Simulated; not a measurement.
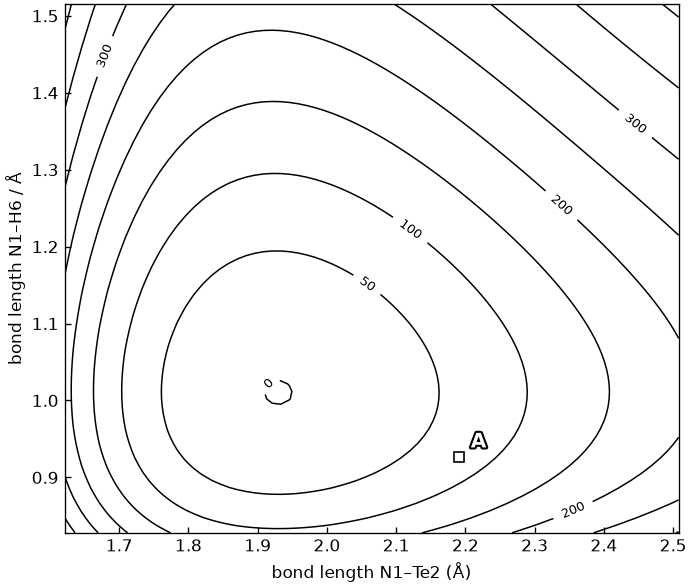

CH₂NOTe, SMILES N[Te][C+]=O, charge +1. Coordinates scanned: (1) bond length N1–Te2; (2) bond length N1–H6. Nothing is relaxed (all other coordinates rigid). The scan uses a 15 × 15 grid. Points are written as (first, second). Energies are in kJ/mol, from the lowest grid point. The reference is spin-restricted, which grows unreliable where a bond is stretched far. The calculation used an electronic-structure code, RKS B3LYP-D4/def2-TZVP.

The picture shows contour lines labelled in kJ/mol, the point A. Between grid points the surface is interpolated.

Is A at rest? If not, where is it pushed?

A, at (2.191 Å, 0.926 Å), is not a stationary point. The computed force is 380 kJ/mol for each Å towards smaller values of bond length N1–Te2 and 480 kJ/mol for each Å towards larger values of bond length N1–H6.

Timing: the run behind this (6 atoms in its input) took 39 min of wall time on one thread of Arm Neoverse N1. The host was shared with other jobs. The program was a development build.
